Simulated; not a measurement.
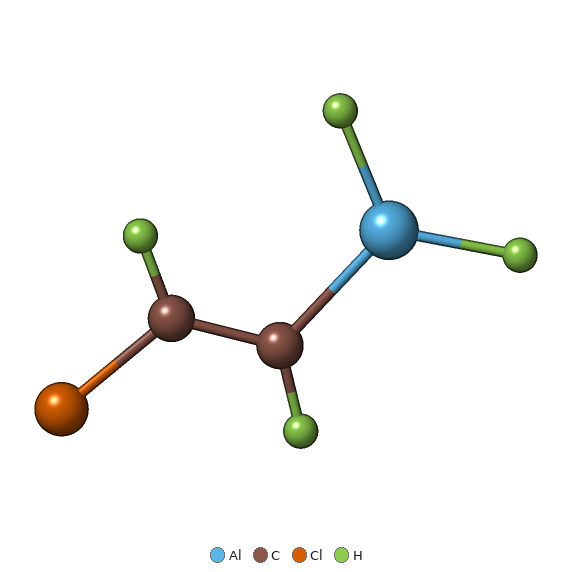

The computed structure is the end point of a PBE0-D4/def2-TZVP optimisation. No frequency run is at hand to confirm it as a minimum. Level of theory: RKS PBE0-D4/def2-TZVPP.

Predict the main results.

The species is C2H4AlCl.
- HOMO energy (Kohn–Sham orbital): −7.78 eV
- LUMO energy (Kohn–Sham orbital): −1.87 eV
- HOMO–LUMO gap: 5.91 eV
- dispersion correction: −13.3 kJ/mol

Run time: the PBE0-D4/def2-TZVPP run behind this (8 atoms in its input) took 3.8 s on 2 threads of Arm Neoverse V1. The host was shared, so the time is rough. The program was a development build.
